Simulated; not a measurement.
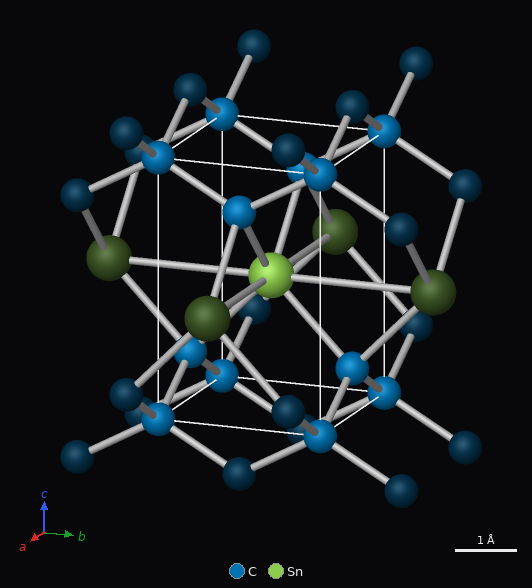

Ball-and-stick drawing of the structure, looking slightly off an axis. One conventional unit cell is framed, with atoms on its boundary repeated. Atoms of adjacent cells appear where they bond to atoms in the box, in fainter colours.

SnC3, space group P-4m2 (No. 115), a = 2.898 Å, b = 2.898 Å, c = 4.517 Å, α = 90.00°, β = 90.00°, γ = 90.00°. The structure comes from a structure type filled with these elements by a generator (whether the compound takes this form wasn't checked). The cell was then strained or its atoms displaced on purpose. It was run through an electronic-structure code as a DFT input.

This one geometry was computed with an electronic-structure code (DFT, plane waves, PAW) at three levels of theory: HSE06, r2SCAN and PBE. It was relaxed with r2SCAN and then strained.

Which level gives the highest pressure at this volume, and what does that say about its equilibrium volume?

Answer. Highest: PBE (23.6 GPa), which points to the largest equilibrium volume. Lowest, with the smallest volume: HSE06 (17.1 GPa). Levels within 0.5 GPa of each other can't be told apart.

How does the band gap change with the level of theory?

Answer. PBE: a gap of 0.35 eV, indirect; r2SCAN: a gap of 0.53 eV, indirect; HSE06: a gap of 1.29 eV, indirect.

Collect the results in a table.

Answer.
| level | cutoff (eV) | k-mesh of the run's cell | gap (eV) | pressure (GPa) |
| --- | --- | --- | --- | --- |
| HSE06 | 420 | 6×6×4 | 1.29 | 17.1 |
| r2SCAN | 500 | 8×8×6 | 0.53 | 21.1 |
| PBE | 420 | 8×8×6 | 0.35 | 23.6 |

Gaps are taken on the k-mesh, the band path or extra points of each run.

Wall-clock times with 4 atoms in the input: PBE single point, 1.7 s; r2SCAN single point, 4.1 s; HSE06 single point, 36 s. They ran on 4 threads (processor not recorded). Launch command: `dft run input.yaml --threads 4 --pin off --max-ram 3686MiB --backend cpu --events-out ev --progress --plain --runs-dir out`. Each time covers all that its run computed. The program was a development build.
